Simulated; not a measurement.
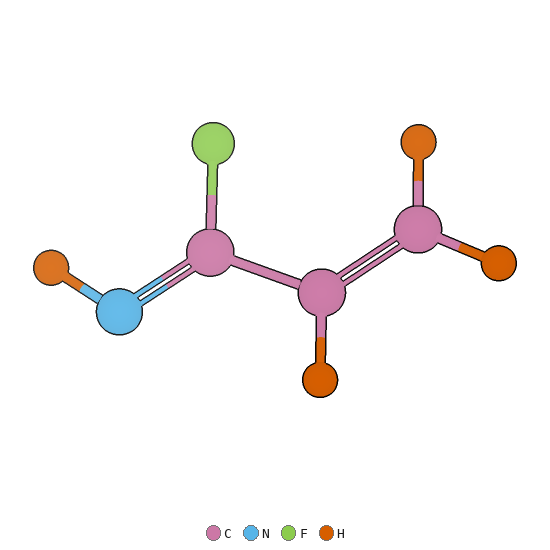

The structure as it stands in the input.

Input:

```yaml
crystal:
  periodic: [false, false, false]
  atoms:
    - {symbol: C, position_ang: [-0.024521, 0.153177, -1.566070]}
    - {symbol: C, position_ang: [0.150071, -0.509522, -0.429004]}
    - {symbol: C, position_ang: [-0.019979, 0.085261, 0.889933]}
    - {symbol: N, position_ang: [0.143416, -0.534126, 1.965060]}
    - {symbol: F, position_ang: [-0.376043, 1.387941, 0.854833]}
    - {symbol: H, position_ang: [0.114720, -0.336239, -2.521989]}
    - {symbol: H, position_ang: [-0.310015, 1.197957, -1.573280]}
    - {symbol: H, position_ang: [0.435472, -1.554238, -0.408645]}
    - {symbol: H, position_ang: [-0.024522, 0.063390, 2.771964]}
basis:
  gaussian: {orbitals: def2-SVP}
hamiltonian: {xc: {name: PBE}}
md: {timestep: 1 fs, n_steps: 30, ensemble: nvt_nose_hoover, temperature: 500, initial_velocities: maxwell_boltzmann, seed: 221}
```

It was started with:

```sh
dft run in.yaml --threads 2 --pin off --events-out ev --progress --plain --max-ram 4352MiB
```

Output (its end):

```
mean field -7367.90624177 eV, -270.7655602388 hartree, gradient 2.1e-5 eV, S^2 0.000000; 1 other end points of the search recorded, 0 dependent functions left out
the calculation of the forces begins
reference -7367.90626995 eV, -270.7655612743 hartree; 19, 19 occupied and 71, 71 virtual orbitals, 1026 factors
md step    30: t =    30.00 fs  T =   195.5 K  F+E_penalty+E_count = -7367.90624177 eV  E_kin = 0.176868 eV  conserved = -7367.73854850 eV  (30 SCF iters)
Total energy: -7367.90626995 eV, -270.7655612743 hartree
Atom 0 at     0.038009     0.151188    -1.641329 Å, force    -0.704379    -0.133264     0.767177 eV/Å
Atom 1 at     0.065030    -0.530865    -0.460178 Å, force     0.978649     0.140330    -0.018926 eV/Å
Atom 2 at     0.032724     0.083034     0.899500 Å, force    -1.961980    -0.201523     1.075574 eV/Å
Atom 3 at     0.148784    -0.544233     2.024759 Å, force     0.993512    -0.098645    -2.564596 eV/Å
Atom 4 at    -0.415202     1.414362     0.880075 Å, force     0.886342    -0.674146    -0.232862 eV/Å
Atom 5 at     0.284425    -0.322682    -2.615237 Å, force    -0.236222     0.060301     0.356252 eV/Å
Atom 6 at    -0.379859     1.174175    -1.627341 Å, force     0.483085     0.108272    -0.170946 eV/Å
Atom 7 at     0.350995    -1.599043    -0.464518 Å, force     0.047156     0.123961     0.194563 eV/Å
Atom 8 at     0.263788     0.065429     2.824041 Å, force    -0.486162     0.674713     0.593764 eV/Å
Dipole moment:     0.068587     0.066364    -0.235050 e Å
```

Self-consistency was reached.

Cost: the run behind this (9 atoms in its input) took 33 s of wall time on 2 threads of AMD EPYC 7R32. The host was shared, and the program was a development build.
